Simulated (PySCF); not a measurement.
**C₂BrCl₂ (doublet): density, localisation and related maps**

```xyz
5

Cl   -1.7519    1.2442   -0.0364
C    -0.4573    0.1223   -0.0219
Cl   -0.9878   -1.5643   -0.1251
C     0.7863    0.4785    0.0587
Br    2.4193   -0.2778    0.1076
```

Geometry: GFN2-xTB.

The calculation used UKS B3LYP, def2-TZVP-core on Br, pcH-1 on C Cl, non-relativistic, mean-field spin-orbit, GIAO in PySCF.

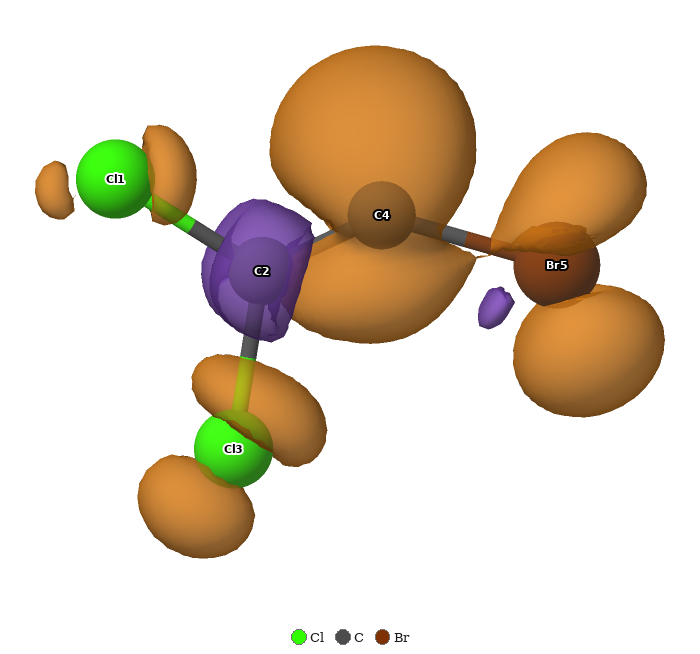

Figure 1. Isosurfaces of the spin density at +0.015 (orange) and −0.015 e/Å³ (purple), seen across its widest extent.

> Which atoms carry the spin?

The unpaired spin (1 electron) lies mostly on C4 (about 0.7) and Br5 (about 0.2), in electrons by Hirshfeld's partition.

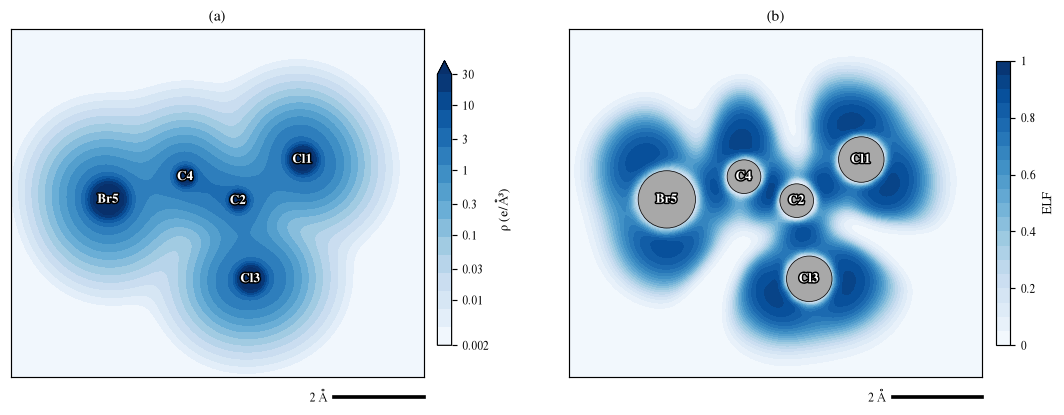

Figure 2. (a) total electron density; (b) ELF on the molecular plane. Grey discs cover the atomic cores in the ELF map.

> Interpret the plot.

- Atoms in the plane: Cl, C and Br.
- C–C (1.30 Å): the density is about 2.4 e/Å³ at the midpoint; the ELF peaks at about 0.90 between the atoms; a multiple bond.
- C–Cl (1.71 Å): the density is about 1.5 e/Å³ at the midpoint; the ELF peaks at about 0.90 between the atoms: a shared electron pair.
- C–Br (1.80 Å): ρ at the midpoint is about 1.3 e/Å³; the ELF peaks at about 0.85 between the atoms: a covalent bond.
- C–Cl (1.77 Å): the density is about 1.3 e/Å³ at the midpoint; the ELF peaks at about 0.90 between the atoms (a covalent bond).
- The ELF also peaks beside Cl3, Br5 and Cl1, away from the bonds: non-bonding electrons, paired or unpaired.

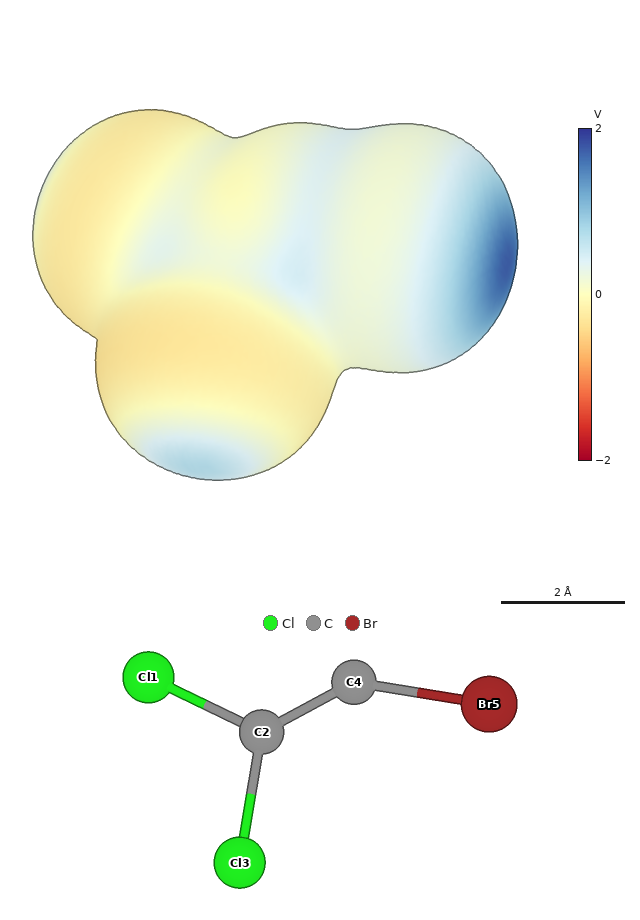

Figure 3. The electrostatic potential painted on the density surface at 0.002 e/bohr³, seen at a tilt; the colour scale runs from red (negative) to blue (positive). The bare structure is drawn below in the same view.

> Describe the electrostatic potential map.

The most negative region (about −0.3 V, or −7 kcal/mol for a unit charge) lies over Cl3, the most positive (about +1.7 V, or +39 kcal/mol for a unit charge) over Br5. Cl1 shows a σ-hole: about +0.8 V, or +18 kcal/mol for a unit charge at the tip opposite its bond, against about −0.2 V on its flanks. Cl3 shows a σ-hole: about +0.7 V, or +16 kcal/mol for a unit charge at the tip opposite its bond, against about −0.3 V on its flanks. Br5 shows a σ-hole: about +1.7 V, or +39 kcal/mol for a unit charge at the tip opposite its bond, against about +0.2 V on its flanks.

Run time: the PySCF run behind this (5 atoms in its input) took 75 s of wall time on one thread of Arm Neoverse V2, with a peak memory of 0.88 GiB. The host was shared with other jobs, which can slow a run.
